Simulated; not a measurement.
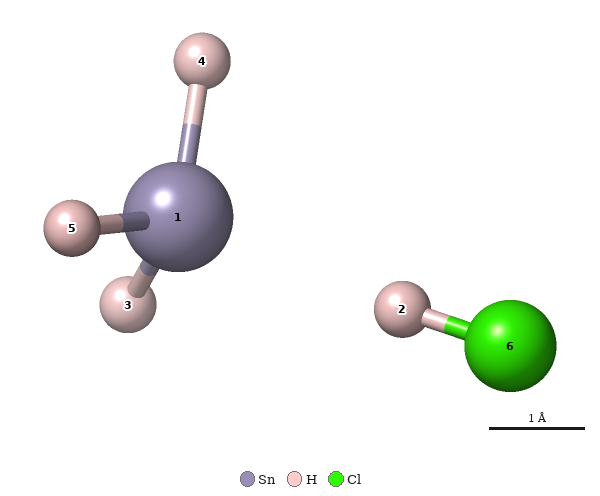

*The structure as given in the input (ball-and-stick view, seen at a tilt; atoms are numbered from 1 in the order of the input). Sticks mark near contacts.*

# SnH4Cl: molecular dynamics (part 1 of 3)

- system: SnH4Cl, multiplicity 2
- method: UKS PBE0-D4/def2-SVP

It belongs to a series of runs on one base structure; here: dynamics from the highest image of the converged band. Figures and captions count atoms from 1; the log counts them from 0 in places.

### Input file
```yaml
crystal:
  periodic: [false, false, false]
  atoms:
    - { symbol: Sn, position_ang: [-0.006614, -1.0e-06, -0.199494] }
    - { symbol: H, position_ang: [0.095814, 6.0e-06, 2.498804] }
    - { symbol: H, position_ang: [1.591929, 2.0e-06, -0.827339] }
    - { symbol: H, position_ang: [-0.85399, 1.414284, -0.679647] }
    - { symbol: H, position_ang: [-0.853981, -1.414295, -0.679636] }
    - { symbol: Cl, position_ang: [0.028643, 2.0e-06, 3.799113] }
magnetization:
  spin_polarized: true
  initial_magnetization: 1
basis:
  gaussian: { orbitals: def2-SVP }
hamiltonian:
  xc: pbe0
  dispersion: d4
md:
  timestep: 0.5
  n_steps: 200
  ensemble: nve
  temperature: 300.0
  initial_velocities: maxwell_boltzmann
  seed: 8446
```

Launch command:
```bash
dft run input.yaml --threads 2 --pin off --max-ram 3072MiB --backend cpu --events-out ev --progress --plain --runs-dir out
```

### Log
```
Engine: dft, x86_64-unknown-linux-gnu
Functional definition: PBE0
  parameter a = 0.25
  parameter kappa = 0.804
  parameter beta = 0.06672455060314922
  exchange = (1 - a)*pbe_x(kappa = kappa, mu = beta*pi^2/3) + a*exact_x
  correlation = pbe_c(beta = beta)
763 factors; integrals over basis functions are off by at most 3.3e-4 eV
mean field evaluation 1: about -18409.0539 eV, gradient 8.2e0 eV
mean field evaluation 2: about -18409.2853 eV, gradient 6.1e0 eV
mean field evaluation 4: about -18409.4880 eV, gradient 1.9e-1 eV
mean field evaluation 8: about -18409.4869 eV, gradient 6.5e-3 eV
mean field -18409.48687464 eV, -676.5361642447 hartree, gradient 8.4e-5 eV, S^2 0.751297; 0 other end points of the search recorded, 0 dependent functions left out
the calculation of the forces begins
reference -18409.48690498 eV, -676.5361653596 hartree; 22, 21 occupied and 42, 43 virtual orbitals, 763 factors
md step     0: t =     0.00 fs  T =   300.0 K  F+E_penalty+E_count = -18409.55694323 eV  E_kin = 0.155112 eV  conserved = -18409.40183123 eV  (24 SCF iters)
these checks for a lower state are left out or cut short: starts, cluster_reference, orbital_swaps, neighbouring_geometries, increment
763 factors; integrals over basis functions are off by at most 3.3e-4 eV
mean field evaluation 16: about -18409.4841 eV, gradient 2.4e-2 eV
mean field -18409.48409742 eV, -676.5360621836 hartree, gradient 4.5e-5 eV, S^2 0.751317; 0 other end points of the search recorded, 0 dependent functions left out
the calculation of the forces begins
reference -18409.48412771 eV, -676.5360632969 hartree; 22, 21 occupied and 42, 43 virtual orbitals, 763 factors
md step     1: t =     0.50 fs  T =   294.7 K  F+E_penalty+E_count = -18409.55423360 eV  E_kin = 0.152397 eV  conserved = -18409.40183659 eV  (25 SCF iters)
[... from here on the SCF iterations and repeated set-up lines of each step are left out, up to the last step ...]
md step     2: t =     1.00 fs  T =   279.1 K  F+E_penalty+E_count = -18409.54612469 eV  E_kin = 0.144331 eV  conserved = -18409.40179322 eV  (25 SCF iters)
md step     3: t =     1.50 fs  T =   254.7 K  F+E_penalty+E_count = -18409.53341615 eV  E_kin = 0.131715 eV  conserved = -18409.40170071 eV  (25 SCF iters)
md step     4: t =     2.00 fs  T =   224.5 K  F+E_penalty+E_count = -18409.51766823 eV  E_kin = 0.116100 eV  conserved = -18409.40156843 eV  (25 SCF iters)
md step     5: t =     2.50 fs  T =   192.7 K  F+E_penalty+E_count = -18409.50104555 eV  E_kin = 0.099630 eV  conserved = -18409.40141550 eV  (24 SCF iters)
md step     6: t =     3.00 fs  T =   163.9 K  F+E_penalty+E_count = -18409.48600813 eV  E_kin = 0.084739 eV  conserved = -18409.40126914 eV  (24 SCF iters)
md step     7: t =     3.50 fs  T =   142.6 K  F+E_penalty+E_count = -18409.47488787 eV  E_kin = 0.073729 eV  conserved = -18409.40115840 eV  (25 SCF iters)
md step     8: t =     4.00 fs  T =   132.2 K  F+E_penalty+E_count = -18409.46943918 eV  E_kin = 0.068332 eV  conserved = -18409.40110693 eV  (24 SCF iters)
md step     9: t =     4.50 fs  T =   134.1 K  F+E_penalty+E_count = -18409.47047605 eV  E_kin = 0.069350 eV  conserved = -18409.40112614 eV  (23 SCF iters)
md step    10: t =     5.00 fs  T =   147.9 K  F+E_penalty+E_count = -18409.47769779 eV  E_kin = 0.076486 eV  conserved = -18409.40121170 eV  (24 SCF iters)
md step    11: t =     5.50 fs  T =   171.0 K  F+E_penalty+E_count = -18409.48975507 eV  E_kin = 0.088410 eV  conserved = -18409.40134488 eV  (25 SCF iters)
md step    12: t =     6.00 fs  T =   199.3 K  F+E_penalty+E_count = -18409.50453625 eV  E_kin = 0.103038 eV  conserved = -18409.40149813 eV  (25 SCF iters)
md step    13: t =     6.50 fs  T =   228.1 K  F+E_penalty+E_count = -18409.51959138 eV  E_kin = 0.117949 eV  conserved = -18409.40164248 eV  (25 SCF iters)
md step    14: t =     7.00 fs  T =   253.0 K  F+E_penalty+E_count = -18409.53258090 eV  E_kin = 0.130826 eV  conserved = -18409.40175471 eV  (24 SCF iters)
md step    15: t =     7.50 fs  T =   270.4 K  F+E_penalty+E_count = -18409.54164572 eV  E_kin = 0.139825 eV  conserved = -18409.40182055 eV  (24 SCF iters)
md step    16: t =     8.00 fs  T =   278.1 K  F+E_penalty+E_count = -18409.54563816 eV  E_kin = 0.143802 eV  conserved = -18409.40183608 eV  (24 SCF iters)
md step    17: t =     8.50 fs  T =   275.4 K  F+E_penalty+E_count = -18409.54419629 eV  E_kin = 0.142391 eV  conserved = -18409.40180579 eV  (24 SCF iters)
md step    18: t =     9.00 fs  T =   262.9 K  F+E_penalty+E_count = -18409.53768592 eV  E_kin = 0.135946 eV  conserved = -18409.40173971 eV  (24 SCF iters)
md step    19: t =     9.50 fs  T =   242.5 K  F+E_penalty+E_count = -18409.52705244 eV  E_kin = 0.125402 eV  conserved = -18409.40165050 eV  (25 SCF iters)
md step    20: t =    10.00 fs  T =   216.8 K  F+E_penalty+E_count = -18409.51362856 eV  E_kin = 0.112078 eV  conserved = -18409.40155084 eV  (25 SCF iters)
md step    21: t =    10.50 fs  T =   188.5 K  F+E_penalty+E_count = -18409.49893630 eV  E_kin = 0.097484 eV  conserved = -18409.40145191 eV  (27 SCF iters)
md step    22: t =    11.00 fs  T =   160.8 K  F+E_penalty+E_count = -18409.48450899 eV  E_kin = 0.083146 eV  conserved = -18409.40136256 eV  (27 SCF iters)
md step    23: t =    11.50 fs  T =   136.3 K  F+E_penalty+E_count = -18409.47174668 eV  E_kin = 0.070457 eV  conserved = -18409.40128920 eV  (27 SCF iters)
md step    24: t =    12.00 fs  T =   117.2 K  F+E_penalty+E_count = -18409.46180897 eV  E_kin = 0.060573 eV  conserved = -18409.40123601 eV  (25 SCF iters)
md step    25: t =    12.50 fs  T =   105.1 K  F+E_penalty+E_count = -18409.45554341 eV  E_kin = 0.054338 eV  conserved = -18409.40120576 eV  (25 SCF iters)
md step    26: t =    13.00 fs  T =   101.0 K  F+E_penalty+E_count = -18409.45344148 eV  E_kin = 0.052243 eV  conserved = -18409.40119864 eV  (25 SCF iters)
md step    27: t =    13.50 fs  T =   105.2 K  F+E_penalty+E_count = -18409.45562173 eV  E_kin = 0.054407 eV  conserved = -18409.40121482 eV  (25 SCF iters)
md step    28: t =    14.00 fs  T =   117.2 K  F+E_penalty+E_count = -18409.46182814 eV  E_kin = 0.060575 eV  conserved = -18409.40125359 eV  (25 SCF iters)
md step    29: t =    14.50 fs  T =   135.6 K  F+E_penalty+E_count = -18409.47144546 eV  E_kin = 0.070132 eV  conserved = -18409.40131333 eV  (26 SCF iters)
md step    30: t =    15.00 fs  T =   158.9 K  F+E_penalty+E_count = -18409.48353066 eV  E_kin = 0.082140 eV  conserved = -18409.40139083 eV  (27 SCF iters)
md step    31: t =    15.50 fs  T =   184.5 K  F+E_penalty+E_count = -18409.49686592 eV  E_kin = 0.095384 eV  conserved = -18409.40148148 eV  (28 SCF iters)
md step    32: t =    16.00 fs  T =   209.8 K  F+E_penalty+E_count = -18409.51003707 eV  E_kin = 0.108458 eV  conserved = -18409.40157859 eV  (26 SCF iters)
md step    33: t =    16.50 fs  T =   231.8 K  F+E_penalty+E_count = -18409.52154441 eV  E_kin = 0.119871 eV  conserved = -18409.40167315 eV  (26 SCF iters)
md step    34: t =    17.00 fs  T =   247.9 K  F+E_penalty+E_count = -18409.52994874 eV  E_kin = 0.128195 eV  conserved = -18409.40175402 eV  (26 SCF iters)
md step    35: t =    17.50 fs  T =   255.8 K  F+E_penalty+E_count = -18409.53404822 eV  E_kin = 0.132239 eV  conserved = -18409.40180876 eV  (25 SCF iters)
md step    36: t =    18.00 fs  T =   253.8 K  F+E_penalty+E_count = -18409.53307118 eV  E_kin = 0.131246 eV  conserved = -18409.40182548 eV  (25 SCF iters)
md step    37: t =    18.50 fs  T =   241.9 K  F+E_penalty+E_count = -18409.52685630 eV  E_kin = 0.125061 eV  conserved = -18409.40179548 eV  (25 SCF iters)
md step    38: t =    19.00 fs  T =   221.0 K  F+E_penalty+E_count = -18409.51597861 eV  E_kin = 0.114262 eV  conserved = -18409.40171639 eV  (25 SCF iters)
md step    39: t =    19.50 fs  T =   193.8 K  F+E_penalty+E_count = -18409.50177471 eV  E_kin = 0.100180 eV  conserved = -18409.40159496 eV  (25 SCF iters)
md step    40: t =    20.00 fs  T =   164.0 K  F+E_penalty+E_count = -18409.48622692 eV  E_kin = 0.084779 eV  conserved = -18409.40144794 eV  (26 SCF iters)
md step    41: t =    20.50 fs  T =   136.1 K  F+E_penalty+E_count = -18409.47169387 eV  E_kin = 0.070393 eV  conserved = -18409.40130048 eV  (25 SCF iters)
md step    42: t =    21.00 fs  T =   114.8 K  F+E_penalty+E_count = -18409.46051604 eV  E_kin = 0.059335 eV  conserved = -18409.40118132 eV  (26 SCF iters)
md step    43: t =    21.50 fs  T =   103.4 K  F+E_penalty+E_count = -18409.45457208 eV  E_kin = 0.053457 eV  conserved = -18409.40111553 eV  (22 SCF iters)
md step    44: t =    22.00 fs  T =   104.0 K  F+E_penalty+E_count = -18409.45489427 eV  E_kin = 0.053777 eV  conserved = -18409.40111748 eV  (22 SCF iters)
md step    45: t =    22.50 fs  T =   116.6 K  F+E_penalty+E_count = -18409.46144866 eV  E_kin = 0.060262 eV  conserved = -18409.40118661 eV  (25 SCF iters)
md step    46: t =    23.00 fs  T =   138.9 K  F+E_penalty+E_count = -18409.47314367 eV  E_kin = 0.071836 eV  conserved = -18409.40130761 eV  (24 SCF iters)
md step    47: t =    23.50 fs  T =   167.5 K  F+E_penalty+E_count = -18409.48806383 eV  E_kin = 0.086609 eV  conserved = -18409.40145510 eV  (24 SCF iters)
md step    48: t =    24.00 fs  T =   197.8 K  F+E_penalty+E_count = -18409.50385910 eV  E_kin = 0.102258 eV  conserved = -18409.40160064 eV  (25 SCF iters)
md step    49: t =    24.50 fs  T =   225.3 K  F+E_penalty+E_count = -18409.51818426 eV  E_kin = 0.116464 eV  conserved = -18409.40172005 eV  (24 SCF iters)
md step    50: t =    25.00 fs  T =   246.2 K  F+E_penalty+E_count = -18409.52908188 eV  E_kin = 0.127285 eV  conserved = -18409.40179718 eV  (25 SCF iters)
md step    51: t =    25.50 fs  T =   258.0 K  F+E_penalty+E_count = -18409.53524091 eV  E_kin = 0.133415 eV  conserved = -18409.40182591 eV  (25 SCF iters)
md step    52: t =    26.00 fs  T =   259.7 K  F+E_penalty+E_count = -18409.53610386 eV  E_kin = 0.134295 eV  conserved = -18409.40180882 eV  (25 SCF iters)
md step    53: t =    26.50 fs  T =   251.6 K  F+E_penalty+E_count = -18409.53183815 eV  E_kin = 0.130084 eV  conserved = -18409.40175455 eV  (25 SCF iters)
md step    54: t =    27.00 fs  T =   235.1 K  F+E_penalty+E_count = -18409.52321024 eV  E_kin = 0.121535 eV  conserved = -18409.40167485 eV  (25 SCF iters)
md step    55: t =    27.50 fs  T =   212.4 K  F+E_penalty+E_count = -18409.51140736 eV  E_kin = 0.109825 eV  conserved = -18409.40158200 eV  (27 SCF iters)
md step    56: t =    28.00 fs  T =   186.4 K  F+E_penalty+E_count = -18409.49784650 eV  E_kin = 0.096359 eV  conserved = -18409.40148705 eV  (27 SCF iters)
md step    57: t =    28.50 fs  T =   159.8 K  F+E_penalty+E_count = -18409.48399862 eV  E_kin = 0.082600 eV  conserved = -18409.40139890 eV  (27 SCF iters)
md step    58: t =    29.00 fs  T =   135.2 K  F+E_penalty+E_count = -18409.47124369 eV  E_kin = 0.069920 eV  conserved = -18409.40132409 eV  (27 SCF iters)
md step    59: t =    29.50 fs  T =   115.1 K  F+E_penalty+E_count = -18409.46076214 eV  E_kin = 0.059495 eV  conserved = -18409.40126735 eV  (27 SCF iters)
md step    60: t =    30.00 fs  T =   101.0 K  F+E_penalty+E_count = -18409.45345917 eV  E_kin = 0.052229 eV  conserved = -18409.40123039 eV  (25 SCF iters)
md step    61: t =    30.50 fs  T =    94.2 K  F+E_penalty+E_count = -18409.44992245 eV  E_kin = 0.048708 eV  conserved = -18409.40121481 eV  (26 SCF iters)
md step    62: t =    31.00 fs  T =    95.1 K  F+E_penalty+E_count = -18409.45039862 eV  E_kin = 0.049178 eV  conserved = -18409.40122077 eV  (25 SCF iters)
md step    63: t =    31.50 fs  T =   103.6 K  F+E_penalty+E_count = -18409.45478943 eV  E_kin = 0.053542 eV  conserved = -18409.40124775 eV  (25 SCF iters)
md step    64: t =    32.00 fs  T =   118.7 K  F+E_penalty+E_count = -18409.46266068 eV  E_kin = 0.061366 eV  conserved = -18409.40129454 eV  (25 SCF iters)
md step    65: t =    32.50 fs  T =   139.1 K  F+E_penalty+E_count = -18409.47326354 eV  E_kin = 0.071905 eV  conserved = -18409.40135870 eV  (25 SCF iters)
md step    66: t =    33.00 fs  T =   162.7 K  F+E_penalty+E_count = -18409.48557302 eV  E_kin = 0.084135 eV  conserved = -18409.40143776 eV  (27 SCF iters)
md step    67: t =    33.50 fs  T =   187.3 K  F+E_penalty+E_count = -18409.49834287 eV  E_kin = 0.096817 eV  conserved = -18409.40152635 eV  (28 SCF iters)
md step    68: t =    34.00 fs  T =   210.0 K  F+E_penalty+E_count = -18409.51019151 eV  E_kin = 0.108574 eV  conserved = -18409.40161737 eV  (28 SCF iters)
md step    69: t =    34.50 fs  T =   228.3 K  F+E_penalty+E_count = -18409.51971842 eV  E_kin = 0.118017 eV  conserved = -18409.40170151 eV  (26 SCF iters)
md step    70: t =    35.00 fs  T =   239.6 K  F+E_penalty+E_count = -18409.52565407 eV  E_kin = 0.123886 eV  conserved = -18409.40176766 eV  (27 SCF iters)
md step    71: t =    35.50 fs  T =   242.2 K  F+E_penalty+E_count = -18409.52703454 eV  E_kin = 0.125230 eV  conserved = -18409.40180409 eV  (27 SCF iters)
md step    72: t =    36.00 fs  T =   235.1 K  F+E_penalty+E_count = -18409.52338102 eV  E_kin = 0.121580 eV  conserved = -18409.40180069 eV  (27 SCF iters)
md step    73: t =    36.50 fs  T =   218.7 K  F+E_penalty+E_count = -18409.51485069 eV  E_kin = 0.113099 eV  conserved = -18409.40175162 eV  (27 SCF iters)
md step    74: t =    37.00 fs  T =   194.7 K  F+E_penalty+E_count = -18409.50231729 eV  E_kin = 0.100659 eV  conserved = -18409.40165818 eV  (27 SCF iters)
md step    75: t =    37.50 fs  T =   166.0 K  F+E_penalty+E_count = -18409.48733982 eV  E_kin = 0.085809 eV  conserved = -18409.40153070 eV  (27 SCF iters)
md step    76: t =    38.00 fs  T =   136.6 K  F+E_penalty+E_count = -18409.47199217 eV  E_kin = 0.070604 eV  conserved = -18409.40138832 eV  (27 SCF iters)
md step    77: t =    38.50 fs  T =   110.8 K  F+E_penalty+E_count = -18409.45855857 eV  E_kin = 0.057302 eV  conserved = -18409.40125621 eV  (26 SCF iters)
md step    78: t =    39.00 fs  T =    92.8 K  F+E_penalty+E_count = -18409.44914002 eV  E_kin = 0.047980 eV  conserved = -18409.40116031 eV  (25 SCF iters)
md step    79: t =    39.50 fs  T =    85.4 K  F+E_penalty+E_count = -18409.44525447 eV  E_kin = 0.044134 eV  conserved = -18409.40112046 eV  (23 SCF iters)
md step    80: t =    40.00 fs  T =    89.7 K  F+E_penalty+E_count = -18409.44753186 eV  E_kin = 0.046387 eV  conserved = -18409.40114496 eV  (25 SCF iters)
md step    81: t =    40.50 fs  T =   105.1 K  F+E_penalty+E_count = -18409.45558696 eV  E_kin = 0.054359 eV  conserved = -18409.40122813 eV  (26 SCF iters)
md step    82: t =    41.00 fs  T =   129.1 K  F+E_penalty+E_count = -18409.46810621 eV  E_kin = 0.066754 eV  conserved = -18409.40135207 eV  (24 SCF iters)
md step    83: t =    41.50 fs  T =   157.9 K  F+E_penalty+E_count = -18409.48312170 eV  E_kin = 0.081630 eV  conserved = -18409.40149174 eV  (24 SCF iters)
md step    84: t =    42.00 fs  T =   187.2 K  F+E_penalty+E_count = -18409.49839569 eV  E_kin = 0.096774 eV  conserved = -18409.40162205 eV  (24 SCF iters)
md step    85: t =    42.50 fs  T =   212.9 K  F+E_penalty+E_count = -18409.51181494 eV  E_kin = 0.110092 eV  conserved = -18409.40172264 eV  (24 SCF iters)
md step    86: t =    43.00 fs  T =   232.0 K  F+E_penalty+E_count = -18409.52171110 eV  E_kin = 0.119929 eV  conserved = -18409.40178170 eV  (25 SCF iters)
md step    87: t =    43.50 fs  T =   242.3 K  F+E_penalty+E_count = -18409.52705405 eV  E_kin = 0.125258 eV  conserved = -18409.40179632 eV  (24 SCF iters)
md step    88: t =    44.00 fs  T =   243.2 K  F+E_penalty+E_count = -18409.52750865 eV  E_kin = 0.125738 eV  conserved = -18409.40177091 eV  (25 SCF iters)
md step    89: t =    44.50 fs  T =   235.3 K  F+E_penalty+E_count = -18409.52337669 eV  E_kin = 0.121662 eV  conserved = -18409.40171457 eV  (25 SCF iters)
```

Time and hardware: the PBE0-D4/def2-SVP dynamics run behind this (6 atoms in its input) took 5 min on 2 threads of Intel Xeon Platinum 8488C (Sapphire Rapids), with a peak memory of 0.19 GiB. The host was shared, and the program was a development build.
